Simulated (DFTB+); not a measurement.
**DFTB2-D4 run of C3H5O (SMILES C[C]1CO1)**

What is the energy change on altering one bond length of C3H5O at DFTB2-D4? 

The results are computed with DFTB+ 25.1.

8 further runs of the same task are left out: 8 set aside as unsound or not needed.

## (1) Starting point

The species is C3H5O (9 atoms), meant as a doublet with charge 0. SMILES: `C[C]1CO1`. The coordinates come from a GFN2-xTB relaxation.

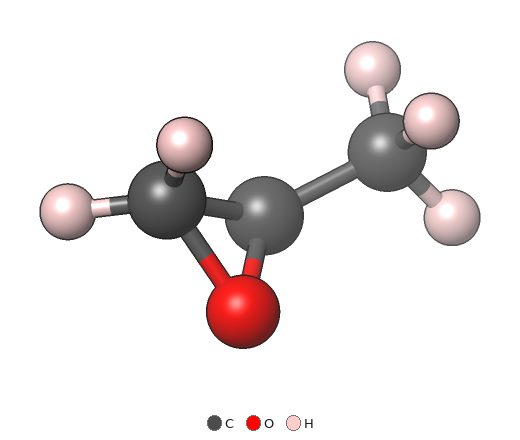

Viewed from a chosen angle; carbon dark grey, oxygen red, hydrogen pink.

## (2) Energy and gradient at DFTB2-D4

Contents of input.xyz:

```xyz
9

C     -0.637270     0.784460    -0.786210
C     -0.102640    -0.486470    -0.252070
C      0.553610    -0.844020     0.989370
O      1.201570    -0.885560    -0.284830
H     -0.586420     0.779060    -1.873530
H     -1.673120     0.903910    -0.475430
H     -0.059290     1.641390    -0.418650
H      0.363810    -1.810410     1.439600
H      0.939740    -0.082350     1.661750
```

Contents of dftb_in.hsd:

```
Geometry = xyzFormat {
  <<< "input.xyz"
}

Hamiltonian = DFTB {
  SCC = Yes
  SlaterKosterFiles = Type2FileNames {
    Prefix = "slakos/"
    Separator = ""
    Suffix = ".spl"
    LowerCaseTypeName = Yes
  }
  MaxAngularMomentum = {
    C = "p"
    O = "p"
    H = "s"
  }
  SCCTolerance = 1e-08
  MaxSCCIterations = 300
  Filling = Fermi {
    Temperature [Kelvin] = 300
  }
  SpinPolarisation = Colinear {
    UnpairedElectrons = 1
  }
  SpinConstants = {
    ShellResolvedSpin = No
    C = -0.023
    O = -0.028
    H = -0.072
  }
  Dispersion = DftD4 {
    s6 = 1.0
    s8 = 1.2916225
    s9 = 0.0
    a1 = 0.5965326
    a2 = 4.8778602
  }
}

Analysis = {
  PrintForces = Yes
}

Options = {
  WriteResultsTag = Yes
}

ParserOptions = {
  ParserVersion = 14
}
```

Command:

```
$ dftb+ > output.log
```

The program printed:

```text
|  DFTB+ development version (commit: a23bfb2)

Reading input file 'dftb_in.hsd'
Parser version: 14

--------------------------------------------------------------------------------
Reading SK-files:
./slakos/cc.spl
./slakos/co.spl
./slakos/ch.spl
./slakos/oo.spl
./slakos/oh.spl
./slakos/hh.spl
Done.

Processed input in HSD format written to 'dftb_pin.hsd'

Starting initialization...
--------------------------------------------------------------------------------
OpenMP threads:              1
Chosen random seed:          43048405
Current stacksize:           unlimited
Mode:                        Static calculation
Self consistent charges:     Yes
SCC-tolerance:                 0.100000E-07
Max. scc iterations:                    300
Shell resolved Hubbard:      No
Spin polarisation:           Yes
Nr. of up electrons:            12.000000
Nr. of down electrons:          11.000000
Periodic boundaries:         No
Electronic solver:           Relatively robust
Mixer:                       Broyden mixer
Mixing parameter:                  0.200000
Nr. of chrg. vec. in memory:            300
Max. SCC-cycles:                        300
Electronic temperature:              0.950045E-03 H      0.258520E-01 eV
Initial charges:             Set automatically (system chrg:   0.000E+00)
Included shells:             C:  s, p
                             O:  s, p
                             H:  s
Using DFT-D4 dispersion corrections
Spin coupling constants:     C   1(s)-1(s):  -0.230000E-01
                             C   1(s)-2(p):  -0.230000E-01
                             C   2(p)-1(s):  -0.230000E-01
                             C   2(p)-2(p):  -0.230000E-01
                             O   1(s)-1(s):  -0.280000E-01
                             O   1(s)-2(p):  -0.280000E-01
                             O   2(p)-1(s):  -0.280000E-01
                             O   2(p)-2(p):  -0.280000E-01
                             H   1(s)-1(s):  -0.720000E-01
Extra options:
                             Mulliken analysis
                             Force calculation
Force type                   original

--------------------------------------------------------------------------------

***  Geometry step: 0

 iSCC Total electronic   Diff electronic      SCC error
    1   -0.10422992E+02    0.00000000E+00    0.64036482E+00
    2   -0.10408555E+02   -0.10422992E+02    0.38277345E+00
    3   -0.10432574E+02    0.14437110E-01    0.16973949E+00
    4   -0.10439253E+02   -0.24018365E-01    0.30068587E-01
    5   -0.10439450E+02   -0.66795772E-02    0.18604386E-01
    6   -0.10439478E+02   -0.19631817E-03    0.91475088E-02
    7   -0.10439485E+02   -0.28100161E-04    0.13046853E-02
    8   -0.10439484E+02   -0.71908935E-05    0.25648064E-02
    9   -0.10439485E+02    0.86063965E-06    0.25795034E-03
   10   -0.10439485E+02   -0.10352203E-05    0.31139483E-03
   11   -0.10439485E+02    0.89688967E-09    0.16862944E-03
   12   -0.10439485E+02   -0.11486867E-07    0.30537528E-04
   13   -0.10439485E+02   -0.37024090E-08    0.92185532E-06
   14   -0.10439485E+02   -0.90590646E-10    0.16432738E-05
   15   -0.10439485E+02    0.37481129E-12    0.85942732E-06
   16   -0.10439485E+02   -0.41922021E-12    0.11263880E-06
   17   -0.10439485E+02   -0.87041485E-13    0.33244631E-07
   18   -0.10439485E+02    0.17763568E-14    0.16728784E-07
   19   -0.10439485E+02    0.00000000E+00    0.73828144E-09

Total Energy:                      -10.2198638248 H         -278.0966 eV
Extrapolated to 0K:                -10.2198638248 H         -278.0966 eV
Total Mermin free energy:          -10.2198638248 H         -278.0966 eV
Force related energy:              -10.2198638248 H         -278.0966 eV

--------------------------------------------------------------------------------
--------------------------------------------------------------------------------
SCC                                    +       0.02 ( 86.7%)       0.03 ( 88.6%)
--------------------------------------------------------------------------------
Missing                                +       0.00 ( 13.3%)       0.00 ( 11.4%)
Total                                  =       0.02 (100.0%)       0.04 (100.0%)
--------------------------------------------------------------------------------
```

detailed.out:

```text
Fermi distribution function

Calculation with static geometry

********************************************************************************
 iSCC Total electronic   Diff electronic      SCC error
   19   -0.10439485E+02    0.00000000E+00    0.73828144E-09
********************************************************************************

 Total charge:     0.00000000

 Atomic gross charges (e)
 Atom           Charge
    1      -0.14642779
    2      -0.00516712
    3       0.03490617
    4      -0.19251622
    5       0.07160637
    6       0.06096364
    7       0.07192846
    8       0.05372962
    9       0.05097688

Nr. of electrons (up):     12.00000000
Atom populations (up)
 Atom       Population
    1       2.07971662
    2       2.36567760
    3       1.96968737
    4       3.21105941
    5       0.46617539
    6       0.47075080
    7       0.48570980
    8       0.47433096
    9       0.47689205

l-shell populations (up)
 Atom Sh.   l       Population
    1   1   0       0.62072559
    1   2   1       1.45899103
    2   1   0       0.65441759
    2   2   1       1.71126001
    3   1   0       0.59508231
    3   2   1       1.37460506
    4   1   0       0.88568956
    4   2   1       2.32536985
    5   1   0       0.46617539
    6   1   0       0.47075080
    7   1   0       0.48570980
    8   1   0       0.47433096
    9   1   0       0.47689205

Orbital populations (up)
 Atom Sh.   l   m       Population  Label
    1   1   0   0       0.62072559  s
    1   2   1  -1       0.47403268  p_y
    1   2   1   0       0.49337882  p_z
    1   2   1   1       0.49157953  p_x
    2   1   0   0       0.65441759  s
    2   2   1  -1       0.66634267  p_y
    2   2   1   0       0.52324050  p_z
    2   2   1   1       0.52167684  p_x
    3   1   0   0       0.59508231  s
    3   2   1  -1       0.48105646  p_y
    3   2   1   0       0.37424615  p_z
    3   2   1   1       0.51930245  p_x
    4   1   0   0       0.88568956  s
    4   2   1  -1       0.95003553  p_y
    4   2   1   0       0.66299093  p_z
    4   2   1   1       0.71234339  p_x
    5   1   0   0       0.46617539  s
    6   1   0   0       0.47075080  s
    7   1   0   0       0.48570980  s
    8   1   0   0       0.47433096  s
    9   1   0   0       0.47689205  s

Nr. of electrons (down):     11.00000000
Atom populations (down)
 Atom       Population
    1       2.06671117
    2       1.63948952
    3       1.99540646
    4       2.98145681
    5       0.46221824
    6       0.46828556
    7       0.44236175
    8       0.47193942
    9       0.47213107

l-shell populations (down)
 Atom Sh.   l       Population
    1   1   0       0.62267605
    1   2   1       1.44403513
    2   1   0       0.57371647
    2   2   1       1.06577304
    3   1   0       0.60185500
    3   2   1       1.39355145
    4   1   0       0.88616228
    4   2   1       2.09529453
    5   1   0       0.46221824
    6   1   0       0.46828556
    7   1   0       0.44236175
    8   1   0       0.47193942
    9   1   0       0.47213107

Orbital populations (down)
 Atom Sh.   l   m       Population  Label
    1   1   0   0       0.62267605  s
    1   2   1  -1       0.45546064  p_y
    1   2   1   0       0.49455887  p_z
    1   2   1   1       0.49401561  p_x
    2   1   0   0       0.57371647  s
    2   2   1  -1       0.29621224  p_y
    2   2   1   0       0.42754158  p_z
    2   2   1   1       0.34201922  p_x
    3   1   0   0       0.60185500  s
    3   2   1  -1       0.48426308  p_y
    3   2   1   0       0.38314071  p_z
    3   2   1   1       0.52614766  p_x
    4   1   0   0       0.88616228  s
    4   2   1  -1       0.77272421  p_y
    4   2   1   0       0.64202780  p_z
    4   2   1   1       0.68054251  p_x
    5   1   0   0       0.46221824  s
    6   1   0   0       0.46828556  s
    7   1   0   0       0.44236175  s
    8   1   0   0       0.47193942  s
    9   1   0   0       0.47213107  s

Spin  up
Fermi level:                        -0.0108795711 H           -0.2960 eV
Band energy:                        -5.0780061054 H         -138.1796 eV
TS:                                  0.0000000000 H            0.0000 eV
Band free energy (E-TS):            -5.0780061054 H         -138.1796 eV
Extrapolated E(0K):                 -5.0780061054 H         -138.1796 eV
Input / Output electrons (up):     12.0000000000     12.0000000000

Spin  down
Fermi level:                        -0.1862592803 H           -5.0684 eV
Band energy:                        -4.8380725412 H         -131.6507 eV
TS:                                  0.0000000000 H            0.0000 eV
Band free energy (E-TS):            -4.8380725412 H         -131.6507 eV
Extrapolated E(0K):                 -4.8380725412 H         -131.6507 eV
Input / Output electrons (down):     11.0000000000     11.0000000000

Energy H0:                         -10.4403815507 H         -284.0972 eV
Energy SCC:                          0.0077780331 H            0.2117 eV
Energy SPIN:                        -0.0068815603 H           -0.1873 eV
Total Electronic energy:           -10.4394850779 H         -284.0728 eV
Repulsive energy:                    0.2216630282 H            6.0318 eV
Dispersion energy:                  -0.0020417751 H           -0.0556 eV
Total energy:                      -10.2198638248 H         -278.0966 eV
Extrapolated to 0:                 -10.2198638248 H         -278.0966 eV
Total Mermin free energy:          -10.2198638248 H         -278.0966 eV
Force related energy:              -10.2198638248 H         -278.0966 eV

Non-constrained calculation

SCC converged

Total Forces
    1      0.006493419899      0.000453875558      0.000909894520
    2     -0.036257930268     -0.004881748963     -0.011169762119
    3     -0.008625030889      0.002910346893      0.028226443775
    4      0.040405978470     -0.003792888654     -0.030041081463
    5     -0.001046324792      0.001825146364     -0.006385378216
    6     -0.006270882216      0.002624780863      0.000551442686
    7      0.001979434410      0.005596866514      0.001435353342
    8     -0.002138629839     -0.012843250307      0.007317401504
    9      0.005459965226      0.008106871732      0.009155685971

Maximal derivative component:        0.404060E-01 au

Dipole moment:   -0.37597246    0.29508720    0.32994897 au
Dipole moment:   -0.95562675    0.75003690    0.83864670 Debye
```

Run time: 0.1 s. Hardware: 1 thread of AMD EPYC 7B13 (Zen 3), shared host.

(Part 1 of 2 ends here.)
